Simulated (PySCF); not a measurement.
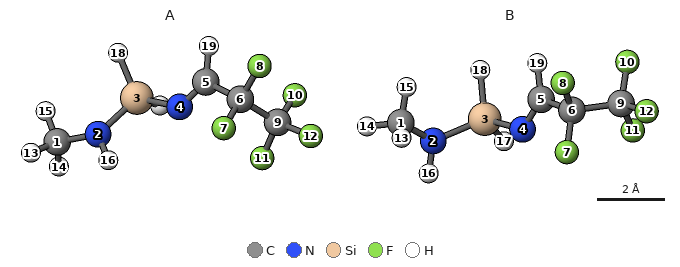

Two geometries of C4H7F5N2Si, drawn at one scale. One is the start of a relaxation, the other its converged end. A ball-and-stick model, seen at a tilt.

Method: PBE0-D3(BJ)/def2-SVP geometry optimisation, gas phase (PySCF 2.14.0, density-fitted response routines). 

> Which of the two is the end point?

Structure B is the relaxed one. The start comes from GFN2-xTB. Its atoms were then displaced at random by about 0.01 Å. Over 31 geometry steps the energy falls by 37.4 kJ/mol. H14 moves most after the best rigid fit: 1.92 Å. Largest moves by element: H 1.92 Å, F 1.32 Å, C 0.92 Å, Si 0.90 Å, N 0.88 Å. Among the contacts that change: N4–C5 1.199 → 1.255 Å, C1–N2 1.413 → 1.444 Å, C1–H13 1.082 → 1.106 Å, N2–H16 0.991 → 1.014 Å. Bond angles that change, for instance: N2–Si3–N4 100.6° → 112.9°, N2–Si3–H17 120.7° → 108.7°, Si3–N4–C5 131.5° → 123.7°. Among other motions, groups turn about Si3–N4 by about 30°, C5–C6 by about 25°.

Cost: the PBE0-D3(BJ)/def2-SVP geometry optimisation behind this (19 atoms in its input) took 7.7 min (wall time) on 2 threads of AMD EPYC 7B13, with a peak memory of 1.1 GiB. The host was shared, so the time is rough.
